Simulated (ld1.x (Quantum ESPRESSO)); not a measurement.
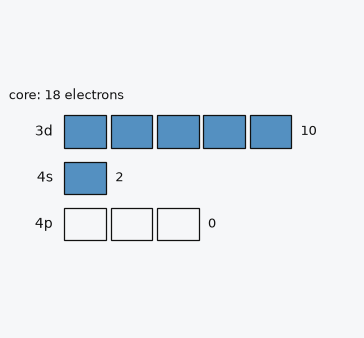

**Figure 1.** The valence shells of the reference configuration: a box for each of the 2l + 1 orbitals, shaded by the share of the shell that is filled, with the electron count at the right.

# Pseudopotential generation for Zn (part 1 of 2)

System: zinc (Zn, Z = 30), core [Ar], reference valence 3d10 4s2 4p0, valence charge 12.
Method: TM potential, PBEsol, scalar-relativistic, made with ld1.x (Quantum ESPRESSO) 7.5.

### Input
```
 &input
   title='Zn', zed=30., rel=1, dft='PBESOL', iswitch=3,
   config='[Ar] 3d10 4s2 4p0 4f-2',
   nld=4, rlderiv=3.55, eminld=-3.0, emaxld=5.0, deld=0.02
 /
 &inputp
   pseudotype=2, tm=.true., lloc=-2, rcloc=2.90,
   nlcc=.true., rcore=0.50,
   file_pseudopw='Zn.UPF', file_wfcaegen='ae.wfc', file_wfcncgen='nc.wfc', file_beta='beta', file_chi='chi'
 /
4
4S  1  0   2.00   0.00  1.75  1.75  0.0
4P  2  1   0.00   0.00  2.95  2.95  0.0
3D  3  2  10.00   0.00  0.90  0.90  0.0
4F  4  3  -2.00  -0.10  3.25  3.25  0.0
 &test
   configts(1)='3d10 4s2 4p0'
 /
```

### Input of the test run
```
 &input
   title='Zn', zed=30., rel=1, dft='PBESOL', iswitch=2,
   config='[Ar] 3d10 4s2 4p0 4f-2'
 /
 &test
   file_pseudo='Zn.UPF', nconf=8,
   configts(1)='3d10 4s2 4p0',
   configts(2)='3d10 4s1 4p0',
   configts(3)='3d10 4s0 4p0',
   configts(4)='3d9 4s0 4p0',
   configts(5)='3d8 4s0 4p0',
   configts(6)='3d9 4s2 4p1',
   configts(7)='3d10 4s0 4p1',
   configts(8)='3d10 4s0 4p2'
 /
```

Launched with:
```bash
ld1.x < Zn.in > Zn.out
```

### Log
```
     Program LD1 v.7.5
     --------------------------- All-electron run ----------------------------

     Zn
     scalar relativistic calculation

     atomic number is 30.00
     dft =PBESOL   lsd =0 sic =0 latt =0  beta=0.20 tr2=1.0E-14
     Exchange-correlation= PBESOL
                           (   1   4  10   8   0   0   0)
     mesh =1201 r(mesh) =  99.36527 a.u. xmin = -7.00 dx = 0.01250
     1 Ry =  13.60569312 eV, c = 137.03599908

     n l     nl                  e(Ry)          e(Ha)          e(eV)
     1 0     1S 1( 2.00)      -699.5044      -349.7522     -9517.2419
     2 0     2S 1( 2.00)       -85.0583       -42.5292     -1157.2776
     2 1     2P 1( 6.00)       -73.7533       -36.8766     -1003.4647
     3 0     3S 1( 2.00)        -9.4756        -4.7378      -128.9227
     3 1     3P 1( 6.00)        -6.1192        -3.0596       -83.2557
     3 2     3D 1(10.00)        -0.7474        -0.3737       -10.1684
     4 0     4S 1( 2.00)        -0.4408        -0.2204        -5.9977
     4 1     4P 1( 0.00)        -0.0790        -0.0395        -1.0753

     final scf error:  5.9E-15 reached in  28 iterations

     Etot =   -3589.203378 Ry,   -1794.601689 Ha,  -48833.599715 eV

     Ekin =    3645.971382 Ry,    1822.985691 Ha,   49605.967760 eV
     Encl =   -8652.161112 Ry,   -4326.080556 Ha, -117718.648944 eV
     Eh   =    1557.122957 Ry,     778.561478 Ha,   21185.737103 eV
     Exc  =    -140.136604 Ry,     -70.068302 Ha,   -1906.655635 eV

     normalization and overlap integrals

     s(1S/1S) =  1.000000  <r> =   0.0503  <r2> =    0.0034  r(max) =   0.0329
     s(2S/2S) =  1.000000  <r> =   0.2264  <r2> =    0.0604  r(max) =   0.1894
     s(2P/2P) =  1.000000  <r> =   0.1984  <r2> =    0.0483  r(max) =   0.1513
     s(3S/3S) =  1.000000  <r> =   0.6815  <r2> =    0.5371  r(max) =   0.5908
     s(3P/3P) =  1.000000  <r> =   0.7137  <r2> =    0.6024  r(max) =   0.5908
     s(3D/3D) =  1.000000  <r> =   0.9119  <r2> =    1.1332  r(max) =   0.5620
     s(4S/4S) =  1.000000  <r> =   2.6422  <r2> =    8.2026  r(max) =   2.0882
     s(4P/4P) =  1.000000  <r> =   4.2950  <r2> =   22.8714  r(max) =   3.0383

     ------------------------ End of All-electron run ------------------------

     --------------------- Generating NC pseudopotential ---------------------

      Generating local potential from pseudized AE potential:
      Matching radius rcloc =   2.9000
      Enforcing V''(0)=0 (lloc=-2)

      Local pseudo, rcloc= 2.926 Estimated cut-off energy=     3.56 Ry

      Computing core charge for nlcc:

       r > 0.50 : true rho core
       r < 0.50 : rho core = a sin(br)/r    a=  26.53  b=   3.51

      Integrated core pseudo-charge :   9.10

      Wfc   4S  rcut= 1.731  Using Troullier-Martins method

      Wfc   4P  rcut= 2.926  Using Troullier-Martins method

      Wfc   3D  rcut= 0.904  Using Troullier-Martins method

      Wfc   4F  rcut= 3.234  Using Troullier-Martins method

     ------------------- End of pseudopotential generation -------------------

     --------------------------- All-electron run ----------------------------

     Zn
     scalar relativistic calculation

     atomic number is 30.00
     dft =PBESOL   lsd =0 sic =0 latt =0  beta=0.20 tr2=1.0E-14
     Exchange-correlation= PBESOL
                           (   1   4  10   8   0   0   0)
     mesh =1201 r(mesh) =  99.36527 a.u. xmin = -7.00 dx = 0.01250
     1 Ry =  13.60569312 eV, c = 137.03599908

     n l     nl                  e(Ry)          e(Ha)          e(eV)
     1 0     1S 1( 2.00)      -699.5044      -349.7522     -9517.2419
     2 0     2S 1( 2.00)       -85.0583       -42.5292     -1157.2776
     2 1     2P 1( 6.00)       -73.7533       -36.8766     -1003.4647
     3 0     3S 1( 2.00)        -9.4756        -4.7378      -128.9227
     3 1     3P 1( 6.00)        -6.1192        -3.0596       -83.2557
     3 2     3D 1(10.00)        -0.7474        -0.3737       -10.1684
     4 0     4S 1( 2.00)        -0.4408        -0.2204        -5.9977
     4 1     4P 1( 0.00)        -0.0790        -0.0395        -1.0753

     final scf error:  5.9E-15 reached in  28 iterations

     Etot =   -3589.203378 Ry,   -1794.601689 Ha,  -48833.599715 eV

     Ekin =    3645.971382 Ry,    1822.985691 Ha,   49605.967760 eV
     Encl =   -8652.161112 Ry,   -4326.080556 Ha, -117718.648944 eV
     Eh   =    1557.122957 Ry,     778.561478 Ha,   21185.737103 eV
     Exc  =    -140.136604 Ry,     -70.068302 Ha,   -1906.655635 eV

     normalization and overlap integrals

     s(1S/1S) =  1.000000  <r> =   0.0503  <r2> =    0.0034  r(max) =   0.0329
     s(2S/2S) =  1.000000  <r> =   0.2264  <r2> =    0.0604  r(max) =   0.1894
     s(2P/2P) =  1.000000  <r> =   0.1984  <r2> =    0.0483  r(max) =   0.1513
     s(3S/3S) =  1.000000  <r> =   0.6815  <r2> =    0.5371  r(max) =   0.5908
     s(3P/3P) =  1.000000  <r> =   0.7137  <r2> =    0.6024  r(max) =   0.5908
     s(3D/3D) =  1.000000  <r> =   0.9119  <r2> =    1.1332  r(max) =   0.5620
     s(4S/4S) =  1.000000  <r> =   2.6422  <r2> =    8.2026  r(max) =   2.0882
     s(4P/4P) =  1.000000  <r> =   4.2950  <r2> =   22.8714  r(max) =   3.0383

     ------------------------ End of All-electron run ------------------------

     Computing logarithmic derivative in   3.55222
     Computing logarithmic derivative in   3.55222
     Computing the partial wave expansion
     R is outside the sphere for l=    0 j= 0.00
     R is outside the sphere for l=    1 j= 0.00
     R is outside the sphere for l=    2 j= 0.00
     R is outside the sphere for l=    3 j= 0.00

     ---------------------- Testing the pseudopotential ----------------------

     Zn
     scalar relativistic calculation

     atomic number is 30.00   valence charge is 12.00
     dft =PBESOL   lsd =0 sic =0 latt =0  beta=0.20 tr2=1.0E-14
     mesh =1201 r(mesh) =  99.36527 xmin = -7.00 dx = 0.01250

     n l     nl             e AE (Ry)        e PS (Ry)    De AE-PS (Ry)
     3 2     3D   1(10.00)       -0.74737       -0.74737        0.00000
     1 0     4S   1( 2.00)       -0.44082       -0.44082        0.00000
     2 1     4P   1( 0.00)       -0.07904       -0.07904        0.00000

     eps = 8.3E-15  iter =  6

     Etot =   -3589.203378 Ry,   -1794.601689 Ha,  -48833.599715 eV
     Etotps =  -146.298387 Ry,     -73.149194 Ha,   -1990.490960 eV

     Ekin =     197.557652 Ry,      98.778826 Ha,    2687.908784 eV
     Encl =    -228.297987 Ry,    -114.148994 Ha,   -3106.152353 eV
     Ehrt =     121.620551 Ry,      60.810276 Ha,    1654.731894 eV
     Ecxc =     -45.335207 Ry,     -22.667604 Ha,    -616.816920 eV
     (Ecc =     -19.189968 Ry,      -9.594984 Ha,    -261.092815 eV)
     Epseu=    -191.843395 Ry,     -95.921698 Ha,   -2610.162366 eV

     ---------------------- End of pseudopotential test ----------------------
```

### Output of the test run (extracts)
```
     ---------------------- Testing the pseudopotential ----------------------

     Zn
     scalar relativistic calculation

     atomic number is 30.00   valence charge is 12.00
     dft =PBESOL   lsd =0 sic =0 latt =0  beta=0.20 tr2=1.0E-14
     mesh =1201 r(mesh) =  99.36527 xmin = -7.00 dx = 0.01250

     n l     nl             e AE (Ry)        e PS (Ry)    De AE-PS (Ry)
     3 2     3D   1(10.00)       -0.74737       -0.74737        0.00000
     1 0     4S   1( 2.00)       -0.44082       -0.44082        0.00000
     2 1     4P   1( 0.00)       -0.07904       -0.07904        0.00000

     eps = 1.5E-15  iter =  7

     Etot =   -3589.203378 Ry,   -1794.601689 Ha,  -48833.599715 eV
     Etotps =  -146.298388 Ry,     -73.149194 Ha,   -1990.490975 eV

     Ekin =     197.557652 Ry,      98.778826 Ha,    2687.908786 eV
     Encl =    -228.297988 Ry,    -114.148994 Ha,   -3106.152363 eV
     Ehrt =     121.620552 Ry,      60.810276 Ha,    1654.731907 eV
     Ecxc =     -45.335208 Ry,     -22.667604 Ha,    -616.816922 eV
     (Ecc =     -19.189968 Ry,      -9.594984 Ha,    -261.092815 eV)
     Epseu=    -191.843397 Ry,     -95.921698 Ha,   -2610.162382 eV

     ---------------------- End of pseudopotential test ----------------------

     ---------------------- Testing the pseudopotential ----------------------

     Zn
     scalar relativistic calculation

     atomic number is 30.00   valence charge is 12.00
     dft =PBESOL   lsd =0 sic =0 latt =0  beta=0.20 tr2=1.0E-14
     mesh =1201 r(mesh) =  99.36527 xmin = -7.00 dx = 0.01250

     n l     nl             e AE (Ry)        e PS (Ry)    De AE-PS (Ry)
     3 2     3D   1(10.00)       -1.45468       -1.45702        0.00234
     1 0     4S   1( 1.00)       -1.02785       -1.03130        0.00344
     2 1     4P   1( 0.00)       -0.56657       -0.57003        0.00346

     eps = 2.0E-15  iter =  9

     Etot =   -3588.475779 Ry,   -1794.237890 Ha,  -48823.700231 eV
     Etotps =  -145.568913 Ry,     -72.784457 Ha,   -1980.565959 eV
     dEtot_ae =       0.727599 Ry
     dEtot_ps =       0.729475 Ry,   Delta E=      -0.001877 Ry

     Ekin =     198.699704 Ry,      99.349852 Ha,    2703.447202 eV
     Encl =    -219.663708 Ry,    -109.831854 Ha,   -2988.676996 eV
     Ehrt =     113.499108 Ry,      56.749554 Ha,    1544.234034 eV
     Ecxc =     -44.937937 Ry,     -22.468968 Ha,    -611.411776 eV
     (Ecc =     -19.189968 Ry,      -9.594984 Ha,    -261.092815 eV)
     Epseu=    -193.166081 Ry,     -96.583041 Ha,   -2628.158423 eV

     ---------------------- End of pseudopotential test ----------------------

     ---------------------- Testing the pseudopotential ----------------------

     Zn
     scalar relativistic calculation

     atomic number is 30.00   valence charge is 12.00
     dft =PBESOL   lsd =0 sic =0 latt =0  beta=0.20 tr2=1.0E-14
     mesh =1201 r(mesh) =  99.36527 xmin = -7.00 dx = 0.01250

     n l     nl             e AE (Ry)        e PS (Ry)    De AE-PS (Ry)
     3 2     3D   1(10.00)       -2.26633       -2.25992       -0.00642  !
     1 0     4S   1( 0.00)       -1.67795       -1.67869        0.00074
     2 1     4P   1( 0.00)       -1.13417       -1.14268        0.00852  !

     eps = 2.5E-17  iter =  9

     Etot =   -3587.127202 Ry,   -1793.563601 Ha,  -48805.351898 eV
     Etotps =  -144.217111 Ry,     -72.108556 Ha,   -1962.173760 eV
     dEtot_ae =       2.076176 Ry
     dEtot_ps =       2.081277 Ry,   Delta E=      -0.005101 Ry

     Ekin =     200.008311 Ry,     100.004156 Ha,    2721.251703 eV
     Encl =    -209.877608 Ry,    -104.938804 Ha,   -2855.530321 eV
     Ehrt =     105.005987 Ry,      52.502994 Ha,    1428.679236 eV
     Ecxc =     -44.547502 Ry,     -22.273751 Ha,    -606.099638 eV
     (Ecc =     -19.189968 Ry,      -9.594984 Ha,    -261.092815 eV)
     Epseu=    -194.806300 Ry,     -97.403150 Ha,   -2650.474740 eV

     ---------------------- End of pseudopotential test ----------------------

     ---------------------- Testing the pseudopotential ----------------------

     Zn
     scalar relativistic calculation

     atomic number is 30.00   valence charge is 12.00
     dft =PBESOL   lsd =0 sic =0 latt =0  beta=0.20 tr2=1.0E-14
     mesh =1201 r(mesh) =  99.36527 xmin = -7.00 dx = 0.01250

     n l     nl             e AE (Ry)        e PS (Ry)    De AE-PS (Ry)
     3 2     3D   1( 9.00)       -3.72556       -3.82189        0.09633  !
     1 0     4S   1( 0.00)       -2.59338       -2.61309        0.01971  !
     2 1     4P   1( 0.00)       -1.93722       -1.96022        0.02300  !

     eps = 6.9E-15  iter =  7

     Etot =   -3584.149866 Ry,   -1792.074933 Ha,  -48764.843178 eV
     Etotps =  -141.198413 Ry,     -70.599206 Ha,   -1921.102273 eV
     dEtot_ae =       5.053512 Ry
     dEtot_ps =       5.099976 Ry,   Delta E=      -0.046463 Ry

     Ekin =     191.523564 Ry,      95.761782 Ha,    2605.810840 eV
     Encl =    -193.177405 Ry,     -96.588703 Ha,   -2628.312495 eV
     Ehrt =      89.881006 Ry,      44.940503 Ha,    1222.893386 eV
     Ecxc =     -42.877483 Ry,     -21.438742 Ha,    -583.377880 eV
     (Ecc =     -19.189968 Ry,      -9.594984 Ha,    -261.092815 eV)
     Epseu=    -186.548094 Ry,     -93.274047 Ha,   -2538.116124 eV

     ---------------------- End of pseudopotential test ----------------------

     ---------------------- Testing the pseudopotential ----------------------

     Zn
     scalar relativistic calculation

     atomic number is 30.00   valence charge is 12.00
     dft =PBESOL   lsd =0 sic =0 latt =0  beta=0.20 tr2=1.0E-14
     mesh =1201 r(mesh) =  99.36527 xmin = -7.00 dx = 0.01250

     n l     nl             e AE (Ry)        e PS (Ry)    De AE-PS (Ry)
     3 2     3D   1( 8.00)       -5.38835       -5.62059        0.23224  !
     1 0     4S   1( 0.00)       -3.61692       -4.00755        0.39062  !
     2 1     4P   1( 0.00)       -2.85998       -2.92457        0.06459  !

     eps = 4.1E-15  iter =  7

     Etot =   -3579.609029 Ry,   -1789.804514 Ha,  -48703.061946 eV
     Etotps =  -136.494609 Ry,     -68.247305 Ha,   -1857.103764 eV
     dEtot_ae =       9.594349 Ry
     dEtot_ps =       9.803779 Ry,   Delta E=      -0.209430 Ry

     Ekin =     179.760390 Ry,      89.880195 Ha,    2445.764703 eV
     Encl =    -174.738233 Ry,     -87.369117 Ha,   -2377.434776 eV
     Ehrt =      74.275460 Ry,      37.137730 Ha,    1010.569111 eV
     Ecxc =     -40.851526 Ry,     -20.425763 Ha,    -555.813325 eV
     (Ecc =     -19.189968 Ry,      -9.594984 Ha,    -261.092815 eV)
     Epseu=    -174.940700 Ry,     -87.470350 Ha,   -2380.189476 eV

     ---------------------- End of pseudopotential test ----------------------
```

(Continued in part 2.) Outcome of the run: generated, with a ghost state.

Time and hardware: the run behind this took 2 s on one thread (processor not recorded).
